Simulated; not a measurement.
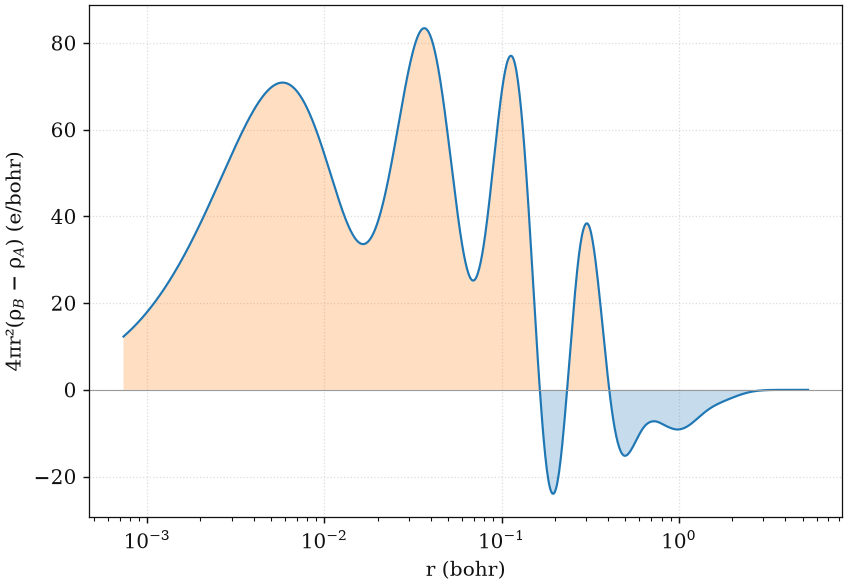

Two nuclei with the same 56 electrons, [Xe] 6s2, were computed: Er¹²⁺; U³⁶⁺. Theory: Dirac Kohn-Sham, PBE, spin-unpolarised, spherical densities, point nucleus (computed with the in-house radial solver).

The plot shows the radial density of run B less that of run A; on the logarithmic r axis, areas aren't charges.

> Assign A and B and describe the change of the density.

A is Er¹²⁺; B is U³⁶⁺. B holds 12 electrons more than A where the difference is positive (most at r = 0.037 bohr) and 12 electrons fewer where it is negative (most at r = 0.20 bohr), with no net change. The larger nuclear charge draws every shell in.

Time and hardware: of two timed runs behind this, the shorter took 0.14 s of wall time and the longer 0.15 s, on one thread (processor not recorded).
